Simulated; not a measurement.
**Run report: La8CaGa7O23 (charge −1), geometry relaxation (part 2 of 2)**

The same run, continued: La8CaGa7O23 (defect cell, 39 atoms in the cell, total charge −1); DFT, PBEsol, PAW, plane waves; cutoff 420 eV, 1×1×1 k-mesh, Fermi–Dirac smearing of 0.01 eV.

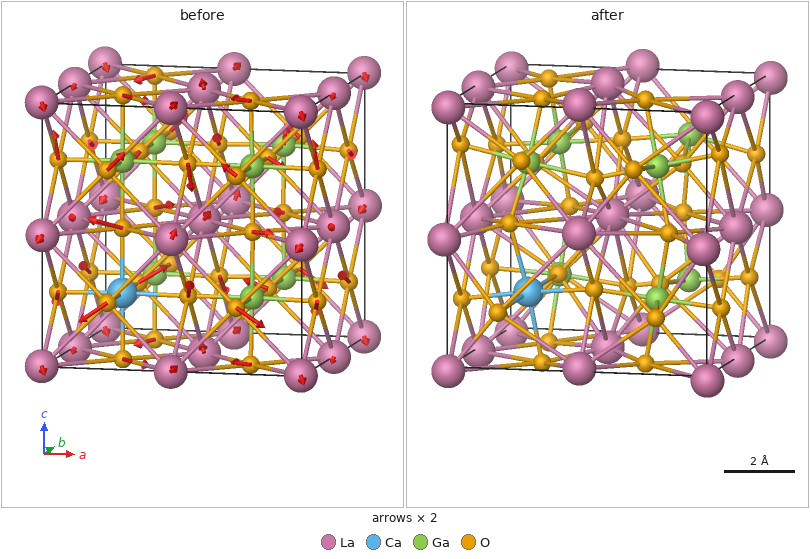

Before (left) and after (right) the relaxation, at one scale (ball-and-stick view of the cell of the calculation, seen slightly off an axis). The red arrows give the displacements, magnified 2 times. The energy falls by 148 meV per atom in 16 geometry steps. Largest force component: 6.5 eV/Å at the start, 0.024 eV/Å at the end. The line search rejected the trial steps at points 9, 12, 14, 15 (counted from 0) and went back. O18 moves most: 0.58 Å. Largest moves by element: O 0.58 Å, Ga 0.32 Å, La 0.23 Å, Ca 0.05 Å. The cell stays as it was. Distances before and after: La8–O18 2.760 → 3.483 Å, La6–O32 2.731 → 3.369 Å, La6–O36 2.735 → 3.319 Å, La3–O34 2.735 → 3.306 Å. Among the angles that change: Ca9–O18–Ga10 179.1° → 146.0°, Ca9–O28–Ga13 178.0° → 148.1°, Ca9–O32–Ga11 179.6° → 151.1°. (Atoms are counted from 1 in the order of the input.)

```
SCF converged after 6 iterations
Free energy (F): -90220.068333 eV
Harris-Foulkes:  -90220.068333 eV  (|F-HF|=1.42e-8)
Internal energy: -90220.068333 eV  (E = F + TS)
E sigma→0 (E₀):  -90220.068333 eV
Fermi energy:    14.246772 eV
--- Per-component energies (eV) ---
  E_band       = 475.447918
  E_kinetic    = 6734.517839
  E_local      = -22130.754918  (includes V_loc(G=0)·N_el)
  E_nonlocal   = 5006.553861
  E_hartree    = 9611.941417
  E_xc         = -3431.014283
  E_vxc        = -3952.483704  (∫ρ·V_xc dr)
  E_paw        = -60692.433109  (= ΣΔE_a)
  E_vpaw       = -4406.323289  (= ΣTr[D̂ρ^β])
  E_aug_tail   = 0.055291  (compensation charges beyond the density's cutoff)
  E_ewald      = -25327.261767
  E_core_change = 8.327337  (= ΣΔE_core)
  E_smearing   = -0.000000  (= −TS)
  E_closure    = -0.000000  (closes the sum)
  E_deformation_potential = -22.464577  (in the stress; not in F)
  Σ components = -90220.068333   (vs F -90220.068333, Δ=0.00e0)
--- Forces (eV/Å), atoms counted from 1 ---
  atom   1  La    -0.00280973    -0.00786701    -0.01065901
  atom   2  La     0.00152505     0.00229437     0.00941245
  atom   3  La    -0.00485322     0.00399864    -0.01791432
  atom   4  La    -0.00664594     0.00472442     0.01642213
  atom   5  La    -0.00217351    -0.00690371    -0.00474565
  atom   6  La     0.00651321    -0.00863625     0.01188868
  atom   7  La     0.00336508     0.01043679    -0.00921968
  atom   8  La     0.00902069     0.00634181     0.02362050
  atom   9  Ca     0.00061211    -0.00287619     0.00333403
  atom  10  Ga    -0.00758818    -0.00281798     0.00710723
  atom  11  Ga    -0.00625847     0.00707411    -0.00641983
  atom  12  Ga     0.00021672     0.00234668     0.00218392
  atom  13  Ga     0.00032021     0.00727650     0.00154378
  atom  14  Ga     0.00985510     0.00625754    -0.00377786
  atom  15  Ga     0.00367507    -0.00089228    -0.00292171
  atom  16  Ga     0.00465853    -0.00303163     0.01671668
  atom  17  O      0.00234605    -0.00042234     0.00837389
  atom  18  O      0.00692332     0.00362658    -0.00722034
  atom  19  O      0.00702643     0.00384040     0.01188436
  atom  20  O      0.00735330     0.00253597    -0.00329041
  atom  21  O     -0.00124865     0.00029326     0.00812549
  atom  22  O      0.00101222    -0.00448585    -0.00117012
  atom  23  O     -0.00225479    -0.00126566    -0.00520281
  atom  24  O      0.00504492     0.00071729    -0.00850894
  atom  25  O      0.00139044     0.00199967     0.00158612
  atom  26  O     -0.00689486     0.00104279     0.00425586
  atom  27  O      0.01192837     0.00101318    -0.00703313
  atom  28  O     -0.00948862     0.00204722    -0.00206234
  atom  29  O     -0.00207444     0.00247706    -0.01145126
  atom  30  O     -0.00200981     0.00023061    -0.00513869
  atom  31  O     -0.01395712    -0.00579475    -0.00515332
  atom  32  O      0.00481018     0.00106735     0.00126919
  atom  33  O      0.00264365    -0.00277146    -0.00381729
  atom  34  O     -0.00574452    -0.01403519     0.00465216
  atom  35  O      0.00120965    -0.00200587    -0.01040031
  atom  36  O     -0.00582396     0.00339731    -0.00160455
  atom  37  O     -0.00678532     0.01269852    -0.00070823
  atom  38  O     -0.00102761    -0.00869712     0.00302287
  atom  39  O     -0.00380083    -0.01524777    -0.00698807
  max |Σ_I F_I| component: 1.30e-5 eV/Å
--- Charged-cell corrections in eV (Makov–Payne, q = -1.000 e, ε = 27.000) ---
  F (periodic)     = -90220.068333  (uncorrected; the corrections below are reported, never added to it)
  E_corr1          = +0.097886  (monopole, q²α_M/2εL)
  F Makov-Payne    = -90219.970447  (F + E_corr1; no measured alignment; for a localised charge, not one spread in a band: unchecked)
--- Band table (eV) ---
  k-point 0: bands = ["-24.6244", "-18.5724", "-18.5096", "-18.4827", "-18.4479", "-18.4308", "-18.3906", "-18.3702", "-18.3419", "-7.2470", "-7.2195", "-7.1209", "-6.8409", "-6.7831", "-6.5467", "-6.3618", "-6.3195", "-6.2085", "-6.1224", "-5.9757", "-5.8343", "-5.8004", "-5.7408", "-5.6721", "-5.5320", "-5.4760", "-5.4289", "-5.4041", "-5.3215", "-5.2853", "-5.2410", "-5.1205", "-4.5611", "-4.5297", "-4.4055", "-2.5788", "-2.4306", "-2.3557", "-2.3074", "-2.2745",
      "-2.2380", "-2.1911", "-2.1731", "-2.1215", "-2.1004", "-2.0760", "-2.0264", "-1.9468", "-1.8877", "-1.8523", "-1.7982", "-1.6862", "-1.6357", "-1.5859", "-1.5679", "-1.5080", "-1.4519", "-1.4287", "-1.3906", "-1.2899", "-1.2757", "-1.2586", "-1.2368", "-1.2064", "-1.1826", "-1.1629", "-1.1476", "-1.1393", "-1.1266", "-1.1176", "-1.1024", "-1.0851", "-1.0769", "-1.0585", "-1.0313", "-1.0166", "-1.0127", "-0.9997", "-0.9740", "-0.9686",
      "-0.9568", "-0.9450", "-0.9140", "-0.9028", "-0.8667", "-0.8349", "-0.7594", "-0.7081", "-0.5039", "-0.3881", "-0.3751", "-0.2998", "-0.1898", "-0.1508", "4.2371", "5.0055", "5.0992", "5.6347", "5.7956", "5.9328", "6.3052", "7.1931", "7.3406", "7.4481", "7.5426", "7.6372", "7.7430", "7.8265", "7.9247", "7.9979", "8.0550", "8.1232", "8.1930", "8.3572", "8.4631", "8.6571", "8.7055", "8.7750", "8.8405", "8.8906",
      "9.0049", "9.0800", "9.1536", "9.2039", "9.2628", "9.3233", "9.3748", "9.4397", "9.4627", "9.5130", "9.5711", "9.5999", "9.6755", "9.7474", "9.8212", "9.8791", "9.9344", "9.9896", "10.0342", "10.0766", "10.1206", "10.1637", "10.2531", "10.2845", "10.3291", "10.3713", "10.4517", "10.5316", "10.5571", "10.6086", "10.6281", "10.6651", "10.6819", "10.7409", "10.7660", "10.8394", "10.8701", "10.9201", "10.9599", "11.0144",
      "11.0691", "11.1305", "11.1789", "12.8649", "15.6287", "15.8256", "16.0194", "16.0629", "16.1287", "16.1420", "16.1956", "16.2094", "16.2282", "16.2504", "16.2580", "16.2730", "16.2818", "16.3137", "16.3286", "16.3399", "16.3518", "16.3661", "16.3821", "16.3941", "16.4074", "16.4132", "16.4255", "16.4306", "16.4421", "16.4488", "16.4591", "16.4664", "16.4816", "16.4946", "16.5006", "16.5098", "16.5149", "16.5389", "16.5470", "16.5496",
      "16.5678", "16.5798", "16.5905"]
--- Relaxed structure (17 steps of the walk, 13 accepted, 0 SCFs on fresh bases) ---
  F+E_penalty+E_count = -90220.06833335 eV   max|allowed force component| = 2.362e-2 eV/Å
  atoms:
    - { symbol: La, position: [1.0069066355494816, 0.9868978993688698, -0.014556454519781074] }
    - { symbol: La, position: [-0.006687137091686159, 0.9774350916710385, 0.4852244842203355] }
    - { symbol: La, position: [0.00011169534866255848, 0.4909138322921247, 0.9861111889901029] }
    - { symbol: La, position: [0.9958470006423505, 0.48251093028712067, 0.4927944764628224] }
    - { symbol: La, position: [0.5047846538859293, 0.01883270843554901, 1.0084843889959847] }
    - { symbol: La, position: [0.5069241778552966, 1.0015950017958037, 0.5232419491217662] }
    - { symbol: La, position: [0.49338653668192056, 0.5141176313468396, 1.0158448010885488] }
    - { symbol: La, position: [0.5085311156476262, 0.5257607066059956, 0.5152893907336127] }
    - { symbol: Ca, position: [0.2524411630647401, 0.24740983947568787, 0.25630970381233853] }
    - { symbol: Ga, position: [0.25108482890680367, 0.25061109103248674, 0.7480460201165541] }
    - { symbol: Ga, position: [0.2502371191654924, 0.7482323799113639, 0.2493846702435501] }
    - { symbol: Ga, position: [0.24925463853161617, 0.7492382900613073, 0.7499152621941989] }
    - { symbol: Ga, position: [0.7500721054025004, 0.24863110350985493, 0.2481919397572467] }
    - { symbol: Ga, position: [0.7495827633123482, 0.2512180542935482, 0.7508883942852803] }
    - { symbol: Ga, position: [0.749474824093481, 0.749807032011282, 0.24496868504041014] }
    - { symbol: Ga, position: [0.7538442763211024, 0.7465430616404692, 0.797916444736816] }
    - { symbol: O, position: [0.29519918566567194, 0.2869422732429509, -0.01621693816374991] }
    - { symbol: O, position: [0.18979562528994617, 0.20730146233418686, 0.5202786187751045] }
    - { symbol: O, position: [0.21916656404233356, 0.7067755343432898, -0.004096214503472675] }
    - { symbol: O, position: [0.280420288982486, 0.7903643060978931, 0.5024421344218906] }
    - { symbol: O, position: [0.6969515698199141, 0.27625327724913173, 0.9965817618580489] }
    - { symbol: O, position: [0.7993084741546319, 0.22435893692459372, 0.5023261228314219] }
    - { symbol: O, position: [0.7214087460357159, 0.7756311509713424, 0.49659334233446034] }
    - { symbol: O, position: [0.9824387219313652, 0.302097258858682, 0.21358161543940898] }
    - { symbol: O, position: [-0.0042049710709311065, 0.2300717516968754, 0.8087325171321355] }
    - { symbol: O, position: [0.9949641112985844, 0.6971499805333512, 0.2719180072510409] }
    - { symbol: O, position: [1.0002040775683594, 0.783639781224559, 0.7266182997077235] }
    - { symbol: O, position: [0.5209068422461323, 0.18587075811155576, 0.28557527649539155] }
    - { symbol: O, position: [0.5025376767517833, 0.2750114274468473, 0.6932733591348622] }
    - { symbol: O, position: [0.5046570034428494, 0.7901878868381067, 0.20784893879377878] }
    - { symbol: O, position: [0.500616843933331, 0.7151070613099169, 0.7748347539026776] }
    - { symbol: O, position: [0.19907829693714282, -0.020625562350814895, 0.21542625763257145] }
    - { symbol: O, position: [0.28606161928445717, -0.002528703634112423, 0.7914529524791504] }
    - { symbol: O, position: [0.3027813234828824, 0.5170824201313037, 0.28711452624450057] }
    - { symbol: O, position: [0.2175810993915586, 0.5018220862424129, 0.70772478223099] }
    - { symbol: O, position: [0.8058013008829262, 0.99386889680267, 0.21503326162346503] }
    - { symbol: O, position: [0.7180987569349665, 1.0007045659860208, 0.7735018466044198] }
    - { symbol: O, position: [0.6981511075075603, 0.5022105134578173, 0.2659569144876367] }
    - { symbol: O, position: [0.7847513381686647, 0.5007532824420765, 0.7246945180067568] }
--- Löwdin populations: 39 sites ---
  site symbol       q [e]
     0     La     10.1393
     1     La     10.0547
     2     La     10.1358
     3     La     10.0571
     4     La     10.1169
     5     La     10.0705
     6     La     10.1285
     7     La     10.0615
     8     Ca      8.2361
     9     Ga     12.1602
    10     Ga     12.1595
    11     Ga     12.1708
    12     Ga     12.1593
    13     Ga     12.1667
    14     Ga     12.2812
    15     Ga     12.5008
    16      O      6.6837
    17      O      6.7088
    18      O      6.5904
    19      O      6.5969
    20      O      6.5929
    21      O      6.5940
    22      O      6.5941
    23      O      6.6717
    24      O      6.5668
    25      O      6.5914
    26      O      6.5817
    27      O      6.6875
    28      O      6.5894
    29      O      6.5846
    30      O      6.5834
    31      O      6.6893
    32      O      6.5924
    33      O      6.6994
    34      O      6.6019
    35      O      6.5811
    36      O      6.5886
    37      O      6.5859
    38      O      6.5868
  spilling = 0.003837 (of n_electrons = 328.000000)
```

This output came from the following input.

### Input
```yaml
crystal:
  lattice:
    - [7.729308, 0.000000, 0.000000]
    - [0.000000, 7.729308, 0.000000]
    - [0.000000, 0.000000, 7.729308]
  atoms:
    - { symbol: La, position: [0.997837, 0.998360, 0.002494] }
    - { symbol: La, position: [0.001250, 0.997771, 0.499034] }
    - { symbol: La, position: [0.003521, 0.499272, 0.999417] }
    - { symbol: La, position: [0.999938, 0.501309, 0.494512] }
    - { symbol: La, position: [0.494996, 0.001595, 0.998380] }
    - { symbol: La, position: [0.498456, 0.999874, 0.501789] }
    - { symbol: La, position: [0.501500, 0.501516, 0.996914] }
    - { symbol: La, position: [0.502168, 0.500072, 0.502542] }
    - { symbol: Ca, position: [0.247833, 0.248365, 0.252185] }
    - { symbol: Ga, position: [0.248749, 0.246979, 0.753765] }
    - { symbol: Ga, position: [0.251654, 0.752375, 0.251481] }
    - { symbol: Ga, position: [0.250743, 0.744198, 0.749460] }
    - { symbol: Ga, position: [0.747397, 0.252690, 0.252388] }
    - { symbol: Ga, position: [0.749433, 0.249942, 0.751195] }
    - { symbol: Ga, position: [0.750041, 0.753011, 0.253111] }
    - { symbol: Ga, position: [0.748269, 0.753750, 0.757506] }
    - { symbol: O, position: [0.250336, 0.248343, 0.001626] }
    - { symbol: O, position: [0.247832, 0.249556, 0.497880] }
    - { symbol: O, position: [0.250559, 0.748711, 0.001891] }
    - { symbol: O, position: [0.252057, 0.748026, 0.501041] }
    - { symbol: O, position: [0.742410, 0.251544, 0.997674] }
    - { symbol: O, position: [0.751642, 0.244749, 0.502285] }
    - { symbol: O, position: [0.746882, 0.747109, 0.500209] }
    - { symbol: O, position: [0.998902, 0.253514, 0.246531] }
    - { symbol: O, position: [0.001028, 0.249898, 0.748923] }
    - { symbol: O, position: [0.999811, 0.749040, 0.247425] }
    - { symbol: O, position: [0.999256, 0.746954, 0.745124] }
    - { symbol: O, position: [0.502883, 0.246758, 0.250074] }
    - { symbol: O, position: [0.500608, 0.249188, 0.751158] }
    - { symbol: O, position: [0.500924, 0.747907, 0.250189] }
    - { symbol: O, position: [0.497828, 0.749841, 0.751492] }
    - { symbol: O, position: [0.249606, 0.003916, 0.250972] }
    - { symbol: O, position: [0.250043, 0.001364, 0.754119] }
    - { symbol: O, position: [0.248937, 0.498149, 0.254394] }
    - { symbol: O, position: [0.253637, 0.502431, 0.751264] }
    - { symbol: O, position: [0.748652, 0.995402, 0.251650] }
    - { symbol: O, position: [0.749283, 0.997033, 0.750852] }
    - { symbol: O, position: [0.747814, 0.500721, 0.250178] }
    - { symbol: O, position: [0.747757, 0.498572, 0.746128] }
  symmetry: { detect: false }
kpoints:
  mp_grid: { grid: [1, 1, 1], shift: [0.25, 0.25, 0.25] }
hamiltonian:
  xc: pbesol
total_charge: -1
scf:
  occupations: { method: fermi_dirac, width: 0.01 }
relax:
  f_tol: 0.03
  max_steps: 80
  escape_saddle: false
  adjacent_minimum: "off"
output:
  forces: true
  eigenvalues: true
  populations: true
  charged_corrections: { epsilon: 27 }
  write_density: true
  write_potential: true
  elf: true
  volumetric_format: npy
```

Command:
```bash
dft run in.yaml --threads 8 --pin off --max-ram 13300MiB --runs-dir r --events-out ev --progress --plain
```

### Results in brief

```json
{"quantity": "outcome", "value": "converged"}
{"quantity": "electrons treated", "value": "328"}
{"quantity": "free energy", "value": "−90220.0683 eV"}
{"quantity": "Fermi energy", "value": "14.247 eV"}
{"quantity": "largest force (length of the vector) at the end", "value": "0.026 eV/Å"}
{"quantity": "hardware", "value": "8 threads of Intel Xeon @ 2.50GHz, 14 GiB of memory available, shared host"}
{"quantity": "wall time", "value": "62 s (CPU time 6.5 min)"}
{"quantity": "peak memory", "value": "1 GiB"}
```

### Remarks

The k-point mesh may be coarse for a cell of this size, so the results may not be converged.
